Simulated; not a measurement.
System: a slab cut from AcP (slab content Ac₃P₃), space group F-43m (No. 216) (cell built by us, not taken from a database).

The given structure:
```xyz
2
Lattice="0.0000 3.4380 3.4380 3.4380 0.0000 3.4380 3.4380 3.4380 0.0000" Properties=species:S:1:pos:R:3 pbc="T T T"
Ac    0.0000    0.0000    0.0000
P     1.7190    1.7190    1.7190
```

Input of one of the runs behind the figure:
```
crystal:
  lattice:
    - [4.8621268239, 0.0, 0.0]
    - [-2.431063412, 4.210725346, 0.0]
    - [0.0, 0.0, 23.9322973375]
  atoms:
    - { symbol: Ac, position: [0.3333333333, 0.6666666667, 0.3133840389] }
    - { symbol: P, position: [0.6666666667, 0.3333333333, 0.3548542525] }
    - { symbol: Ac, position: [0.6666666667, 0.3333333333, 0.4792648932] }
    - { symbol: P, position: [0.0, 0.0, 0.5207351068] }
    - { symbol: Ac, position: [0.0, 0.0, 0.6451457475] }
    - { symbol: P, position: [0.3333333333, 0.6666666667, 0.6866159611] }
basis:
  ecutwfc: 600
  ecutrho_ratio: 5
kpoints:
  mp_grid: { grid: [6, 6, 1] }
hamiltonian:
  xc: r2scan
scf:
  occupations: { method: gaussian, width: 0.05 }
output:
  forces: true
  eigenvalues: true
  write_density: true
  write_potential: true
  elf: true
  volumetric_format: npy
relax:
  adjacent_minimum: "off"
  f_tol: 0.02
  max_steps: 60
efield:
  axis: 3
  dipole_correction: true
  ramp_width: 0.04
```

Run as:
```bash
dft run input.yaml --threads 2 --pin off --max-ram 5632MiB --backend cpu --events-out ev --progress --plain --runs-dir out
```

Calculation: spacing and rumpling of the atomic planes of a slab cut from the relaxed bulk cell along the Miller plane (conventional indices), bottom to top, after all atoms relax, plane waves with PAW datasets, Γ-centred k mesh. Level: r2SCAN, no spin polarisation.

```
                               setting             value
space group in which the indices count               216
                        Miller index h                 1
                        Miller index k                 1
                        Miller index l                 1
                             top plane                 P
                          bottom plane                Ac
                                planes                 6
                          surface cell            (1, 1)
                 slab thickness as cut            8.93 Å
                                vacuum              15 Å
                          surface area          20.47 Å²
                             surface a           4.862 Å
                             surface b           4.862 Å
                         surface angle             120 °
                            slab atoms                 6
                           wave cutoff            600 eV
                                k mesh             6×6×1
                           occupations          Gaussian
                        smearing width           0.05 eV
                              boundary  dipole corrected
```

Describe the result: the spacing change of each pair of planes. The cases: 1–2; 2–3; 3–4; 4–5; 5–6.

The least value, −0.485 Å, is that of 5–6, and the largest, 0.148 Å, that of 2–3.

```json
{"pair of planes": "1–2", "spacing change (Å)": "-0.241", "spacing to next (Å)": "0.752", "content of the two planes": "Ac and P"}
{"pair of planes": "2–3", "spacing change (Å)": "0.148", "spacing to next (Å)": "3.125", "content of the two planes": "P and Ac"}
{"pair of planes": "3–4", "spacing change (Å)": "-0.267", "spacing to next (Å)": "0.726", "content of the two planes": "Ac and P"}
{"pair of planes": "4–5", "spacing change (Å)": "0.093", "spacing to next (Å)": "3.071", "content of the two planes": "P and Ac"}
{"pair of planes": "5–6", "spacing change (Å)": "-0.485", "spacing to next (Å)": "0.508", "content of the two planes": "Ac and P"}
```

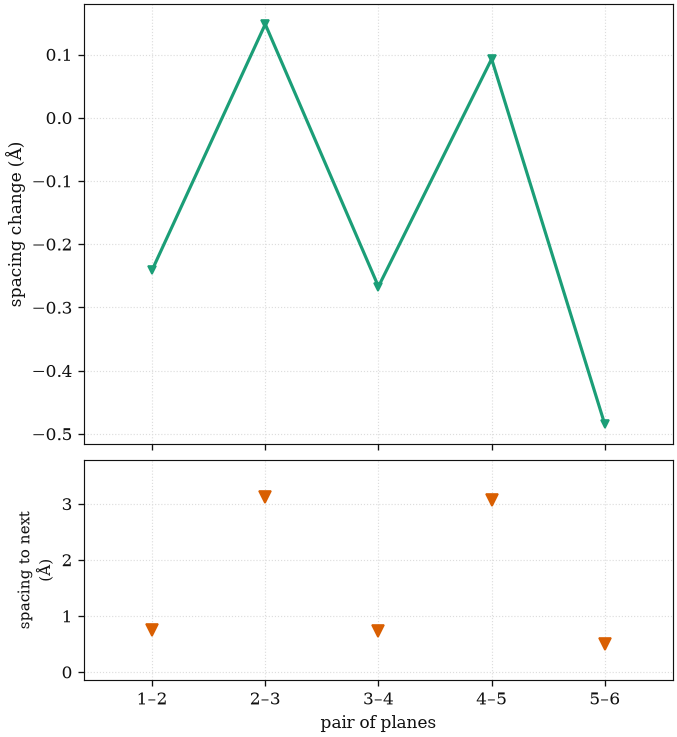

Note: electrons spill into the vacuum; no spin-orbit coupling, which matters for these elements; polar or open-shell cut of an insulator, not reconstructed; xc potential rough in thin density.

Wall-clock times: r2SCAN single point (3 runs, 2 to 6 atoms), 7.5 to 69 s each; r2SCAN relaxation (6 atoms), 3.6 min. They ran on 2 threads of Arm Neoverse V2. Each time covers all that its run computed. The hosts were shared, and the program was a development build.
